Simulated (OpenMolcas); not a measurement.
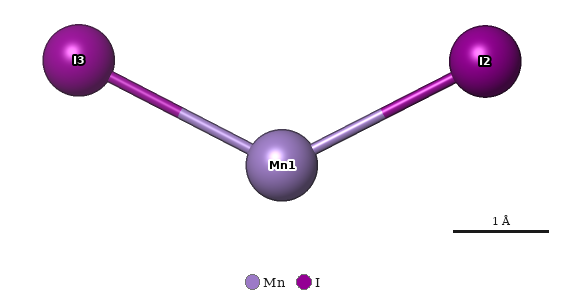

*The structure as given in the input (ball-and-stick view, seen on its broad side; atoms are numbered from 1 in the order of the input). Sticks mark near contacts.*

Bond lengths as drawn: I–Mn 2.42 Å.

Run report: MnI2, single-point calculation (part 1 of 3)

System: MnI2, multiplicity 6.
Method: NEVPT2/ANO-RCC-VDZP, DKH2 (OpenMolcas 26.06).

The geometry comes from this level: GFN2-xTB.

## Log
```
--- Start Module: gateway ---

                                              &GATEWAY

                       available to each process: 1.9 GB of memory, 1 thread

++    Symmetry information:
      ---------------------

                    Character Table for C1

                             E
                    a        1  x, y, xy, Rz, z, xz, Ry, yz, Rx, I
--

++    Basis set information:
      ----------------------

      Basis set label: MN.ANO-RCC...5S4P2D1F.

      Electronic valence basis set:
      ------------------
      Associated Effective Charge  25.000000 au
      Associated Actual Charge     25.000000 au
      Nuclear Model: Point charge

      Shell  nPrim  nBasis  Cartesian Spherical Contaminant
         s      21       5        X
         p      15       4        X
         d      10       2                 X
         f       6       1                 X

      Basis set label: I.ANO-RCC...6S5P3D1F.

      Electronic valence basis set:
      ------------------
      Associated Effective Charge  53.000000 au
      Associated Actual Charge     53.000000 au
      Nuclear Model: Point charge

      Shell  nPrim  nBasis  Cartesian Spherical Contaminant
         s      22       6        X
         p      19       5        X
         d      13       3                 X
         f       5       1                 X
--

++    Molecular structure info:
      -------------------------

                    ************************************************
                    **** Cartesian Coordinates / bohr, angstrom ****
                    ************************************************

     Center  Label                x              y              z                     x              y              z
        1      MN1             -1.198427      -0.692207      -0.036566             -0.634180      -0.366300      -0.019350
        2      I2               0.519089       0.282438       4.085569              0.274690       0.149460       2.161990
        3      I3               0.679338       0.409749      -4.049003              0.359490       0.216830      -2.142640

                    ***************************************
                    *    InterNuclear Distances / bohr    *
                    ***************************************

               1 MN1           2 I2            3 I3
    1 MN1      0.000000
    2 I2       4.570754        0.000000
    3 I3       4.565080        8.137146        0.000000

                    *******************************************
                    *    InterNuclear Distances / angstrom    *
                    *******************************************

               1 MN1           2 I2            3 I3
    1 MN1      0.000000
    2 I2       2.418739        0.000000
    3 I3       2.415736        4.305992        0.000000
--

            Nuclear Potential Energy            925.34041513 au

--- Stop Module: gateway /rc=_RC_ALL_IS_WELL_ ---
--- Module gateway spent 7 seconds ---

--- Start Module: seward ---

                                              &SEWARD

                       available to each process: 1.9 GB of memory, 1 thread

               SEWARD will generate:
                  Multipole Moment integrals up to order  2
                  Kinetic Energy integrals
                  Nuclear Attraction integrals (point charge)
                  One-Electron Hamiltonian integrals
                  Velocity integrals
                  Relativistic Douglas-Kroll-Hess integrals:
                    - Parametrization         : EXP
                    - DKH order of Hamiltonian: 2
                    - DKH order of Properties : 0
                         - multipole moment operators
                         - electric potential operators
                         - contact operators
                  Orbital angular momentum around (  0.2793   0.1613   0.0085 )
                  Velocity quadrupole around (  0.2793   0.1613   0.0085 )
                  Atomic mean-field integrals
                  RI decomposed two-electron repulsion integrals stored Cholesky style
                   - acCD auxiliary basis
                   - CD Threshold:   1.00E-04

                   Integrals are discarded if absolute value <: 1.00E-14
                   Integral cutoff threshold is set to       <: 1.00E-16

            Nuclear Potential Energy            925.34041513 au

      Basis set specifications :
      Symmetry species         a
      Basis functions          120

--- Stop Module: seward /rc=_RC_ALL_IS_WELL_ ---
--- Module seward spent 9 seconds ---

--- Start Module: rasscf ---

                                              &RASSCF

                       available to each process: 1.9 GB of memory, 1 thread

      Header of the ONEINT file:
      --------------------------

      OrdInt status: non-squared

      Cartesian coordinates in angstrom:
      -----------------------------------------------------
      No.  Label        X            Y            Z
      -----------------------------------------------------
       1   MN1       -0.63418000  -0.36630000  -0.01935000
       2   I2         0.27469000   0.14946000   2.16199000
       3   I3         0.35949000   0.21683000  -2.14264000
      -----------------------------------------------------
      Nuclear repulsion energy =  925.34041513

++    Wave function specifications:
      -----------------------------

      Number of closed shell electrons         122
      Number of electrons in active shells       9
      Max number of holes in RAS1 space          0
      Max nr of electrons in RAS3 space          0
      Number of inactive orbitals               61
      Number of active orbitals                  7
      Number of secondary orbitals              52
      Spin quantum number                      2.5
      State symmetry                             1
--

++    Orbital specifications:
      -----------------------

      Symmetry species                           1
                                                 a
      Frozen orbitals                            0
      Inactive orbitals                         61
      Active orbitals                            7
      RAS1 orbitals                              0
      RAS2 orbitals                              7
      RAS3 orbitals                              0
      Secondary orbitals                        52
      Deleted orbitals                           0
      Number of basis functions                120
--

++    CI expansion specifications:
      ----------------------------

      Number of CSFs                            21
      Number of determinants                    21
      Number of root(s) required                 1
      Root chosen for geometry opt.              1
      CI root used                               1

      highest root included in the CI            1
      max. size of the explicit Hamiltonian     21
--

++    Optimization specifications:
      ----------------------------

      RASSCF algorithm: LK RI/DF
      Maximum number of macro iterations       200
      Maximum number of SX iterations          100
      Threshold for RASSCF energy            1.000E-08
      Threshold for max MO rotation          1.000E-01
      Threshold for max BLB element          1.000E-04
      Level shift parameter                  5.000E-01
      Make Quasi-Newton update
--

      The MO-coefficients are taken from the file:
      step2.RasOrb
      Title: RASSCF average (pseudo-natural) orbitals

      Total molecular charge    0.00

      ************************************************************************************************************************
      *                                            Wave function control section                                             *
      ************************************************************************************************************************

                                         RASSCF iterations: Energy and convergence statistics
                                         ----------------------------------------------------

          iter iter root      energy       change     param      element    value   shift minimum  type update hh:mm:ss
 Nr of preliminary CI iterations:   1
      Total energies have been shifted. Add               -15000.00 au
        1   1  101    1  -379.08476822    0.00E+00  -8.16E-02   45 111 1  1.51E-01*  0.46   0.00    SX    NO    0:00:01
        2   1   13    1  -379.20075567   -1.16E-01* -1.15E-01*  45 111 1 -1.44E-01*  0.37   0.00    SX    NO    0:00:00
        3   1   22    1  -379.20944325   -8.69E-03*  1.11E-01*  45 111 1  5.73E-02*  0.37   0.00    SX    NO    0:00:00
        4   1   23    1  -379.21644533   -7.00E-03*  2.07E-01*  45 111 1 -2.36E-02*  0.31   0.00    SX    NO    0:00:00
        5   1   15    1  -379.21823800   -1.79E-03*  6.09E-01*  45 111 1  1.99E-02*  0.34   0.00    SX    NO    0:00:00
        6   1   13    1  -379.22340750   -5.17E-03*  4.05E-01*  43 113 1  9.64E-03*  0.32   0.00    SX    NO    0:00:00
        7   1   11    1  -379.22634226   -2.93E-03* -1.49E-01*  62 111 1 -6.68E-03*  0.34   1.29    QN   YES    0:00:00
        8   1   10    1  -379.22677537   -4.33E-04* -4.58E-02   58  69 1  3.42E-03*  0.33   1.28    QN   YES    0:00:00
        9   1    9    1  -379.22683806   -6.27E-05*  2.53E-03   58  69 1  2.19E-03*  0.33   1.20    QN   YES    0:00:00
       10   1    9    1  -379.22685062   -1.26E-05*  1.52E-03   58  69 1  1.07E-03*  0.33   1.60    LS   YES    0:00:00
       11   1    9    1  -379.22685254   -1.92E-06*  8.18E-03   43 113 1  4.79E-04*  0.33   0.96    QN   YES    0:00:00
       12   1    9    1  -379.22685511   -2.57E-06*  4.08E-03   58  69 1  2.04E-04*  0.33   1.50    LS   YES    0:00:00
       13   1    8    1  -379.22685542   -3.08E-07* -1.68E-03   62 111 1 -3.27E-04*  0.33   1.00    QN   YES    0:00:00
       14   1    7    1  -379.22685569   -2.74E-07* -3.17E-03   45  70 1  6.60E-05   0.33   1.43    QN   YES    0:00:00
       15   1    7    1  -379.22685583   -1.42E-07* -4.71E-03   62 111 1  9.04E-05   0.33   2.50    LS   YES    0:00:00
       16   1    8    1  -379.22685576    7.07E-08*  9.49E-04   62 111 1  2.78E-04*  0.33   0.30    SX   YES    0:00:00
       17   1    7    1  -379.22685595   -1.88E-07* -3.58E-03   58  69 1 -1.01E-04*  0.33   1.48    QN   YES    0:00:00
       18   1    7    1  -379.22685612   -1.70E-07* -5.31E-03   62 111 1 -1.04E-04*  0.33   2.50    LS   YES    0:00:00
       19   1    8    1  -379.22685614   -1.69E-08* -3.84E-03   62 111 1 -3.15E-04*  0.33   0.56    QN   YES    0:00:00
       20   1    7    1  -379.22685635   -2.10E-07* -2.01E-02   62 111 1 -1.91E-04*  0.33   1.78    QN   YES    0:00:00
       21   1    7    1  -379.22685676   -4.16E-07* -1.96E-02   59  69 1 -7.80E-05   0.33   2.02    LS   YES    0:00:00
       22   1    8    1  -379.22685682   -5.34E-08* -2.53E-03   62 111 1  2.44E-04*  0.33   0.65    QN   YES    0:00:00
       23   1    7    1  -379.22685701   -1.95E-07* -1.07E-02   62 111 1  9.81E-05   0.33   1.63    QN   YES    0:00:00
       24   1    6    1  -379.22685711   -9.43E-08*  3.04E-03   59  69 1 -4.33E-05   0.33   1.24    QN   YES    0:00:00
       25   1    6    1  -379.22685712   -8.70E-09   9.07E-04   59  69 1 -2.26E-05   0.33   2.50    QN   YES    0:00:00
      Convergence after 25 iterations
       26   1    6    1  -379.22685712   -2.62E-09   9.07E-04   61  70 1 -6.22E-06   0.33   2.50    QN   YES    0:00:00

      ************************************************************************************************************************
                                                      Wave function printout:
                       occupation of active orbitals, and spin coupling of open shells (u,d: Spin up or down)
      ************************************************************************************************************************

      Note: transformation to natural orbitals
      has been made, which may change the order of the CSFs.

      printout of CI-coefficients larger than  0.05 for root  1
      energy=  -15379.226857
      conf/sym  1111111     Coeff  Weight
             1  22uuuuu   0.99897 0.99794

      Natural orbitals and occupation numbers for root  1
      sym 1:   1.997937   1.997937   1.001648   1.001648   1.000000   1.000415   1.000415

      ************************************************************************************************************************
      *                                                    Final results                                                     *
      ************************************************************************************************************************

++    Final optimization conditions:
      ------------------------------

      Average CI energy                          -15379.22685712
      RASSCF energy for state  1                 -15379.22685712
      Super-CI energy                                -0.00000000
      RASSCF energy change                           -0.00000000
      Max change in MO coefficients              -9.539E-04
      Max non-diagonal density matrix element     9.067E-04
      Maximum BLB matrix element                 -6.221E-06
      (orbital pair  61,  70 in symmetry   1)
      Norm of electronic gradient            1.528E-05
--

      Final state energy(ies):
      ------------------------

::    RASSCF root number  1 Total energy: -15379.22685712

++    Molecular orbitals:
      -------------------

      Pseudonatural active orbitals and approximate occupation numbers

      MOLECULAR ORBITALS FOR SYMMETRY SPECIES 1: a

      INDEX  ENERGY  OCCUPATION COEFFICIENTS ...
          1-1224.0702    2.0000
                78 I3     1s     ( 1.0000)
          2-1224.0700    2.0000
                35 I2     1s     ( 1.0000)
          3 -242.5366    2.0000
                 1 MN1    1s     ( 1.0000)
          4 -192.7891    2.0000
                79 I3     2s     ( 1.0000)
          5 -192.7889    2.0000
                36 I2     2s     ( 1.0000)
          6 -172.9746    2.0000
                84 I3     2px    (-0.7168)  89 I3     2py    (-0.4165)  94 I3     2pz    ( 0.5592)
          7 -172.9745    2.0000
                84 I3     2px    (-0.5002)  89 I3     2py    ( 0.8659)
          8 -172.9745    2.0000
                84 I3     2px    ( 0.4858)  89 I3     2py    ( 0.2771)  94 I3     2pz    ( 0.8290)
          9 -172.9744    2.0000
                41 I2     2px    ( 0.6917)  46 I2     2py    ( 0.3970)  51 I2     2pz    ( 0.6033)
         10 -172.9743    2.0000
                41 I2     2px    (-0.5002)  46 I2     2py    ( 0.8659)
         11 -172.9743    2.0000
                41 I2     2px    ( 0.5209)  46 I2     2py    ( 0.3044)  51 I2     2pz    (-0.7975)
         12  -40.4495    2.0000
                80 I3     3s     ( 1.0000)
         13  -40.4493    2.0000
                37 I2     3s     ( 1.0000)
         14  -33.8459    2.0000
                85 I3     3px    (-0.5929)  90 I3     3py    (-0.3456)  95 I3     3pz    ( 0.7273)
         15  -33.8457    2.0000
                42 I2     3px    ( 0.5627)  47 I2     3py    ( 0.3218)  52 I2     3pz    ( 0.7615)
         16  -33.8450    2.0000
                85 I3     3px    (-0.5002)  90 I3     3py    ( 0.8659)
         17  -33.8449    2.0000
                85 I3     3px    ( 0.6311)  90 I3     3py    ( 0.3617)  95 I3     3pz    ( 0.6863)
         18  -33.8448    2.0000
                42 I2     3px    (-0.5002)  47 I2     3py    ( 0.8659)
         19  -33.8447    2.0000
                42 I2     3px    ( 0.6581)  47 I2     3py    ( 0.3830)  52 I2     3pz    (-0.6482)
         20  -29.5894    2.0000
                 2 MN1    2s     ( 1.0000)
         21  -24.9456    2.0000
                14 MN1    2pz    ( 0.9996)
         22  -24.8897    2.0000
                 6 MN1    2px    ( 0.8645)  10 MN1    2py    ( 0.4993)
         23  -24.8895    2.0000
                 6 MN1    2px    (-0.4996)  10 MN1    2py    ( 0.8648)
         24  -23.8877    2.0000
                99 I3     3d2-   (-0.4454) 102 I3     3d1-   ( 0.4172) 105 I3     3d0    (-0.2266) 108 I3     3d1+   ( 0.7155)
               111 I3     3d2+   (-0.2533)
         25  -23.8875    2.0000
                56 I2     3d2-   ( 0.4045)  59 I2     3d1-   ( 0.4122)  62 I2     3d0    ( 0.3013)  65 I2     3d1+   ( 0.7208)
                68 I2     3d2+   ( 0.2368)
         26  -23.8875    2.0000
                99 I3     3d2-   ( 0.3666) 102 I3     3d1-   (-0.5827) 108 I3     3d1+   ( 0.3398) 111 I3     3d2+   (-0.6408)

         27  -23.8873    2.0000
                99 I3     3d2-   ( 0.4386) 105 I3     3d0    (-0.8587) 111 I3     3d2+   ( 0.2532)
         28  -23.8873    2.0000
                56 I2     3d2-   ( 0.3530)  59 I2     3d1-   ( 0.6178)  65 I2     3d1+   (-0.3539)  68 I2     3d2+   (-0.6069)

         29  -23.8871    2.0000
                56 I2     3d2-   ( 0.4399)  62 I2     3d0    (-0.8611)  68 I2     3d2+   ( 0.2538)
         30  -23.8866    2.0000
                99 I3     3d2-   ( 0.3393) 102 I3     3d1-   ( 0.6404) 108 I3     3d1+   (-0.3671) 111 I3     3d2+   (-0.5830)

         31  -23.8866    2.0000
                99 I3     3d2-   (-0.5998) 102 I3     3d1-   (-0.2728) 105 I3     3d0    (-0.4596) 108 I3     3d1+   (-0.4831)
               111 I3     3d2+   (-0.3482)
         32  -23.8864    2.0000
                56 I2     3d2-   ( 0.3534)  59 I2     3d1-   (-0.6066)  65 I2     3d1+   ( 0.3535)  68 I2     3d2+   (-0.6181)
```

Timing: the OpenMolcas run behind this (3 atoms in its input) took 43 s of wall time on one thread of Arm Neoverse V2. Launch command: `pymolcas step10.input > step10.log`. The host was shared with other jobs.
